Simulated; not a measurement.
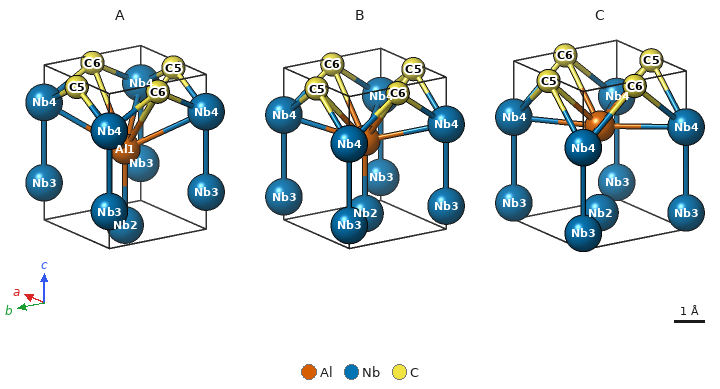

3 geometries from one relaxation of solid Nb₃AlC₂ (a generated structure, set up in P4mm) (coarse preliminary run), in shuffled order. A ball-and-stick model of the cell of the calculation, seen from a free direction.

All numbers below come from an electronic-structure code, DFT PBE, scalar-relativistic, plane waves, PAW. (plane-wave cutoff 420 eV; k-point mesh 4 × 4 × 4; occupations gaussian; smearing width 0.1 eV; no spin polarisation; cell and atoms relaxed; force threshold 0.04 eV/Å; at most 70 steps)

> Put them in the order of the run, from the start to the converged end.

C, B, A. They are steps 0, 2, 10, at +3.190 eV per cell of the calculation, +1.467 eV per cell of the calculation relative to the last. Nb3 moves most relative to the cell: 0.76 Å along +c. By element the largest moves are Nb 0.76 Å, Al 0.74 Å, C 0.11 Å. The drawn cell changes as follows: a = b 4.264 → 4.011 Å (−5.9 %), c 5.696 → 5.573 Å (−2.1 %); the volume changes by −13.4 %. Near-neighbour distances that change, for instance: Nb2–Nb4 3.878 → 3.131 Å, Nb4–C5 2.824 → 2.275 Å, Al1–Nb2 3.116 → 2.739 Å, Al1–C5 2.918 → 3.270 Å. Among the angles between lasting bonds that change: Nb4–Al1–Nb4 174.6° → 124.0°, C5–Nb3–C5 140.8° → 102.6°, Nb3–C6–Nb3 140.8° → 102.6°. The space group stays P4mm (No. 99). After 8 accepted moves (10 points after the start) the energy has fallen by 3.190 eV per cell of the calculation. Largest force component: 2.2 eV/Å at the start, 0.016 eV/Å at the end. Pressure: −12.48 GPa at the start and −0.02 GPa at the end. The line search rejected the trial step at point 6 of the run. At 1 point the geometry stayed and the basis and grid were re-selected for the new cell (energy shift of 6.3 meV per cell of the calculation at most each time). The run took 82 s on 1 thread of Intel(R) Xeon(R) Processor @ 2.70GHz (shared host), peak memory 0.38 GiB.
